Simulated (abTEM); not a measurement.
# Simulated microscope pictures of Mn₃PdN along [001]

Mn₃PdN in the cubic space group Pm3̄m, a = 3.939 Å. Multislice simulation (abTEM) with 100 keV electrons focused to a probe of 21 mrad half-angle, through 32 Å of crystal along [001], averaged over 2 snapshots of vibrating atoms. The potential is that of free atoms plus the change by bonding from a PBE density from GPAW (a 550 eV cutoff and 6 × 6 × 6 k-points). The annular bright-field detector collects from 10 to 21 mrad.

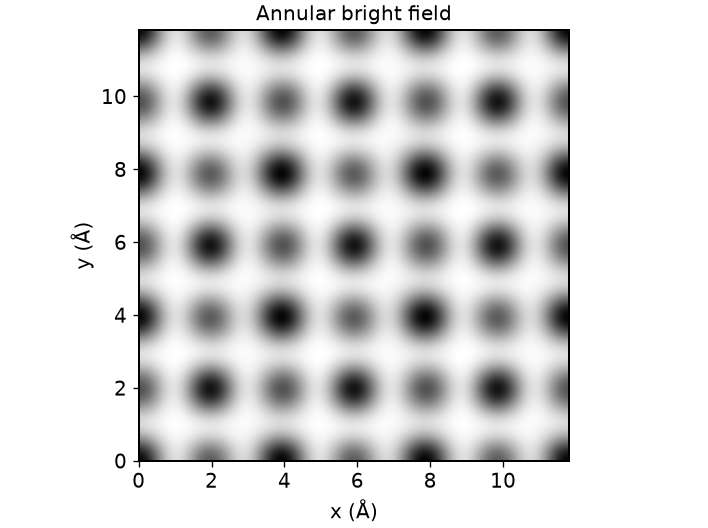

In the annular bright field atoms are dark: the Pd column lies about 50 % under the open gap, Mn/N about 47 % and Mn about 32 %. In the length of one repeat the Mn/N column holds two atoms and the Pd column one.

The structure is taken as given: this run doesn't tell whether it is the form that the compound takes at room conditions.

Run time: 8.2 s on 1 thread of Intel Xeon Platinum 8581C at 2.10GHz (Emerald Rapids), shared host (abTEM, STEM image, Mn3PdN).
